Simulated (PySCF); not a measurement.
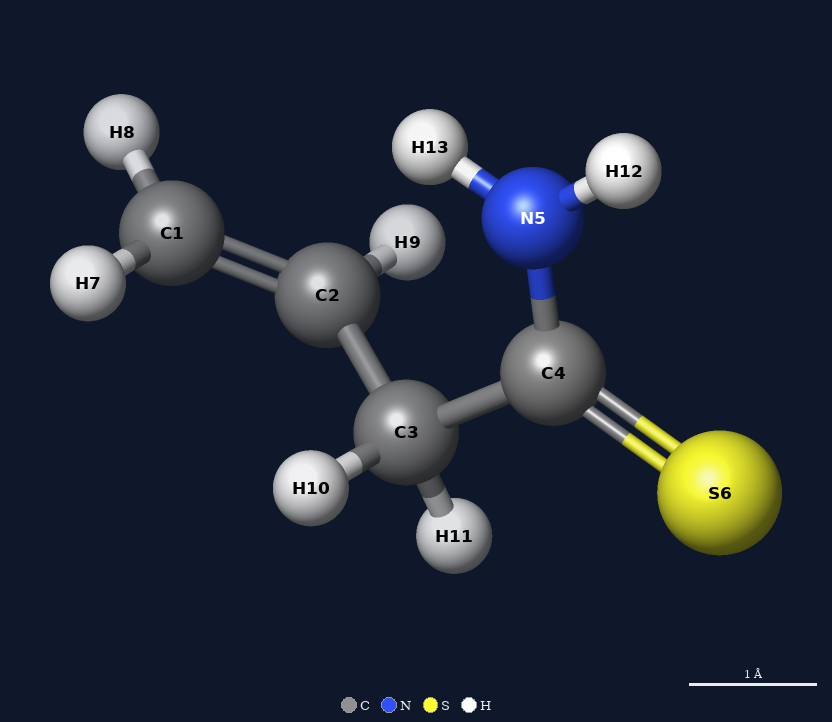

The computed structure is the end point of a PBE0-D3(BJ)/def2-SVP optimisation. No frequency run is at hand to confirm it as a minimum.

> Describe the coordination of atom 1.

C1 has 3 neighbours (C2 at 1.34, H7 at 1.10, H8 at 1.09 Å); the arrangement is trigonal planar.

> What is the geometry at N5?

N5 has 3 neighbours (C4 at 1.34, H12 at 1.01, H13 at 1.01 Å); the arrangement is trigonal planar.

> What is the geometry at C3?

C3 has 4 neighbours (C2 at 1.50, C4 at 1.52, H10 at 1.10, H11 at 1.10 Å); the arrangement is tetrahedral.

> How are the neighbours of atom 4 arranged?

C4 has 3 neighbours (C3 at 1.52, N5 at 1.34, S6 at 1.65 Å); the arrangement is trigonal planar.

> What is the dihedral angle C2–C3–C4–S6?

145° in size, that is anticlinal.

Run time: the PBE0-D3(BJ)/def2-SVP geometry optimisation behind this (13 atoms in its input) took 51 s of wall time on one thread (processor not recorded).
